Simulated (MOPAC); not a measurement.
# C4H4F2 (SMILES C=CC=C(F)F): RM1

Wanted: molecular dynamics of C4H4F2. 

The calculation is run with MOPAC 23.2.5.

3 further runs of the same task are left out: 3 set aside as unsound or not needed.

### Step 1. The structure to begin with

The species is C4H4F2 (10 atoms), meant as a singlet with charge 0. As SMILES, `C=CC=C(F)F`. All atoms were displaced at random from a relaxed shape. The run starts from this shape.

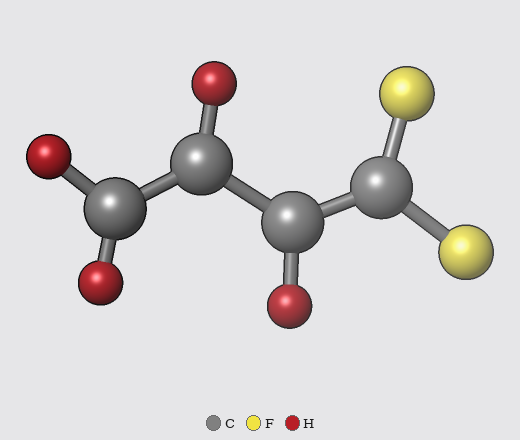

Viewed from a chosen angle; carbon grey, fluorine yellow, hydrogen red.

### Step 2. Molecular dynamics at RM1

calc.mop

```
RM1 SHIFT=5 SINGLET T-PRIORITY=0.5 ITRY=300 DRC CYCLES=38 THREADS=1 AUX(PRECISION=6)
RM1 md

C 0.376176 1 -1.766028 1 0.500830 1
C 0.032020 1 -0.500651 1 0.618670 1
C -0.004830 1 0.390869 1 -0.538328 1
C -0.217378 1 1.644246 1 -0.526997 1
F -0.210309 1 2.428210 1 -1.725116 1
F -0.631845 1 2.356219 1 0.468648 1
H 0.564997 1 -2.260501 1 -0.342899 1
H 0.355032 1 -2.375170 1 1.455153 1
H -0.170563 1 -0.005132 1 1.546503 1
H 0.255946 1 -0.001092 1 -1.538260 1
```

The run is started by

```sh
$ mopac calc.mop
```

calc.out:

```text
MOPAC v23.2.5
RM1 CALCULATION RESULTS

 *  RM1        - The RM1 Hamiltonian to be used
 *  SINGLET    - SPIN STATE DEFINED AS A SINGLET
 *  DRC        - DYNAMIC REACTION COORDINATE CALCULATION
 *  THREADS=1  - MULTI-THREADING NOT USED
 *  CYCLES=    - DO A MAXIMUM OF 38 STEPS
 *  SHIFT      - A DAMPING FACTOR OF    5.00 DEFINED
 *  ITRY=      - DO A MAXIMUM OF   300 ITERATIONS FOR SCF
 *  AUX        - OUTPUT AUXILIARY INFORMATION
 *  T-PRIOR    - TIME TAKES PRIORITY IN DRC
RM1 SHIFT=5 SINGLET T-PRIORITY=0.5 ITRY=300 DRC CYCLES=38 THREADS=1 AUX(PRECISION=6)
 RM1 md

   ATOM   CHEMICAL          X               Y               Z
  NUMBER   SYMBOL      (ANGSTROMS)     (ANGSTROMS)     (ANGSTROMS)

     1       C          0.37617600  *  -1.76602800  *   0.50083000  *
     2       C          0.03202000  *  -0.50065100  *   0.61867000  *
     3       C         -0.00483000  *   0.39086900  *  -0.53832800  *
     4       C         -0.21737800  *   1.64424600  *  -0.52699700  *
     5       F         -0.21030900  *   2.42821000  *  -1.72511600  *
     6       F         -0.63184500  *   2.35621900  *   0.46864800  *
     7       H          0.56499700  *  -2.26050100  *  -0.34289900  *
     8       H          0.35503200  *  -2.37517000  *   1.45515300  *
     9       H         -0.17056300  *  -0.00513200  *   1.54650300  *
    10       H          0.25594600  *  -0.00109200  *  -1.53826000  *

          CARTESIAN COORDINATES

    NO.       ATOM           X           Y           Z

     1         C          0.3762     -1.7660      0.5008
     2         C          0.0320     -0.5007      0.6187
     3         C         -0.0048      0.3909     -0.5383
     4         C         -0.2174      1.6442     -0.5270
     5         F         -0.2103      2.4282     -1.7251
     6         F         -0.6318      2.3562      0.4686
     7         H          0.5650     -2.2605     -0.3429
     8         H          0.3550     -2.3752      1.4552
     9         H         -0.1706     -0.0051      1.5465
    10         H          0.2559     -0.0011     -1.5383

           Empirical Formula: C4 H4 F2  =    10 atoms

      MOLECULAR POINT GROUP   :   Cs

 SINGLET STATE CALCULATION

      RHF CALCULATION, NO. OF DOUBLY OCCUPIED LEVELS = 17

 TIME PRIORITY, INTERVAL = 0.50 FEMTOSECONDS

 FEMTOSECONDS  POINT  POTENTIAL + KINETIC  =   TOTAL     ERROR    REF%   MOVEMENT
     0.000       1   -48.46914    0.00000   -48.46914   0.00000     1   %  0.0000
     0.500       5   -49.18527    0.71660   -48.46867   0.00047     2   %  0.0098
     1.000       5   -51.17064    2.69951   -48.47114  -0.00199     3   %  0.0388
     1.500      15   -53.73715    5.26835   -48.46880   0.00035     4   %  0.0840
     2.000      20   -56.43636    7.96734   -48.46902   0.00013     5   %  0.1428
     2.500      25   -58.75040   10.28117   -48.46923  -0.00007     6   %  0.2111
     3.000      30   -60.44335   11.97401   -48.46934  -0.00018     7   %  0.2848
     3.500      35   -61.48911   13.01974   -48.46936  -0.00020     8   %  0.3600
     4.000      40   -62.00081   13.53148   -48.46933  -0.00016     9   %  0.4331
     4.500      45   -62.15327   13.68402   -48.46925  -0.00008    10   %  0.5013
     5.000      50   -62.11580   13.64665   -48.46915   0.00003    11   %  0.5625
     5.500      55   -62.00208   13.53303   -48.46904   0.00014    12   %  0.6153
     6.000      60   -61.84397   13.37501   -48.46896   0.00023    13   %  0.6596
     6.500      65   -61.59489   13.12599   -48.46890   0.00029    14   %  0.6956
     7.000      70   -61.15978   12.69090   -48.46888   0.00031    15   %  0.7247
     7.500      75   -60.44011   11.97121   -48.46890   0.00030    16   %  0.7484
     8.000      80   -59.38153   10.91257   -48.46896   0.00024    17   %  0.7682
     8.500      85   -58.01901    9.54992   -48.46909   0.00012    18   %  0.7861
     9.000      90   -56.51754    8.04825   -48.46929  -0.00008    19   %  0.8043
     9.500      95   -55.19299    6.72350   -48.46949  -0.00028    20   %  0.8262
    10.000     100   -54.47324    6.00370   -48.46954  -0.00033    21   %  0.8534
    10.500     105   -54.76267    6.29333   -48.46935  -0.00013    22   %  0.8816
    11.000     110   -56.23748    7.76846   -48.46901   0.00020    23   %  0.9051
    11.500     115   -58.69213   10.22337   -48.46876   0.00046    24   %  0.9231
    12.000     120   -61.56450   13.09574   -48.46875   0.00047    25   %  0.9388
    12.500     125   -64.14312   15.67416   -48.46897   0.00026    26   %  0.9560
    13.000     130   -65.82556   17.35630   -48.46925  -0.00002    27   %  0.9762
    13.500     135   -66.28831   17.81883   -48.46949  -0.00024    28   %  0.9987
    14.000     140   -65.52374   17.05412   -48.46962  -0.00037    29   %  1.0218
    14.500     145   -63.78245   15.31279   -48.46966  -0.00041    30   %  1.0440
    15.000     150   -61.47638   13.00674   -48.46963  -0.00037    31   %  1.0635
    15.500     155   -59.07598   10.60643   -48.46955  -0.00028    32   %  1.0786
    16.000     160   -57.01471    8.54530   -48.46941  -0.00015    33   %  1.0871
    16.500     165   -55.60966    7.14041   -48.46925   0.00002    34   %  1.0875
    17.000     170   -55.00956    6.54047   -48.46909   0.00018    35   %  1.0793
    17.500     175   -55.17975    6.71079   -48.46896   0.00031    36   %  1.0631
    18.000     180   -55.92525    7.45638   -48.46887   0.00040    37   %  1.0404
    18.500     185   -56.94457    8.47573   -48.46884   0.00044    38   %  1.0138

 *                    *
 * JOB ENDED NORMALLY *
 *                    *

 TOTAL JOB TIME:             0.20 SECONDS

 == MOPAC DONE ==
```

It took 0.24 s on 1 thread of AMD EPYC 9R14 (Zen 4), shared host.

The path in brief:

| step | potential energy change (eV) |
| --- | --- |
| 0 | 0.0000 |
| 2 | -0.1171 |
| 4 | -0.3455 |
| 6 | -0.5193 |
| 8 | -0.5868 |
| 10 | -0.5918 |
| 12 | -0.5800 |
| 14 | -0.5503 |
| 16 | -0.4732 |
| 18 | -0.3490 |
| 20 | -0.2604 |
| 22 | -0.3369 |
| 24 | -0.5679 |
| 26 | -0.7526 |
| 28 | -0.7396 |
| 30 | -0.5640 |
| 32 | -0.3706 |
| 34 | -0.2836 |
| 36 | -0.3233 |
| 37 | -0.3675 |

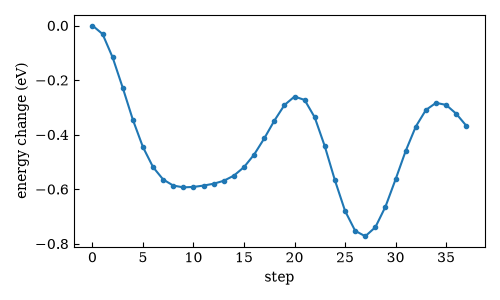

Energy along the run.
